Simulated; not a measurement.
# Infrared spectrum of NaF from first principles

A single layer of NaF with a square cell, 2.4 Å from its lowest to its highest nuclei, with a = 3.192 Å in the plane. Zone-centre modes computed with PBEsol by linear response (a plane-wave cutoff of 420 eV and 8 × 8 × 1 k-points). Each line is drawn with a width of 10 cm⁻¹, chosen for the plot; the lines are those of transverse modes.

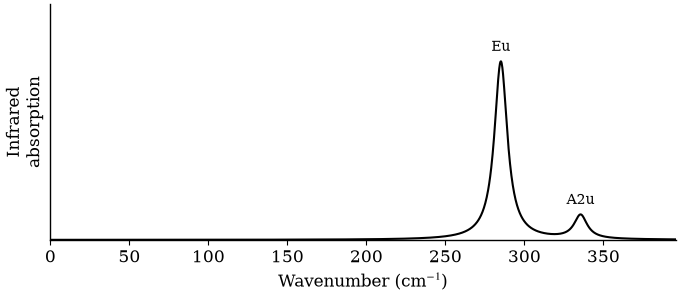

**At which wavenumber is the strongest infrared line?** 285.1 cm⁻¹.

**How many lines does the infrared spectrum show, counting those above 3 % of the strongest?** Two, although there are 9 optical modes at the zone centre.

| frequency (cm⁻¹) | modes | symmetry | infrared (strongest = 100) |
| --- | --- | --- | --- |
| 102.5 | 2 | Eg | 0 |
| 185.8 | 1 | A1g | 0 |
| 266.8 | 1 | A1g | 0 |
| 285.1 | 2 | Eu | 100 |
| 291.0 | 2 | Eg | 0 |
| 335.6 | 1 | A2u | 13 |

The run (DFPT phonons, PBEsol, NaF, 4 atoms, k-mesh 8×8×1, cutoff 420 eV) took 28 s on 4 threads of Arm Neoverse V2, shared host.
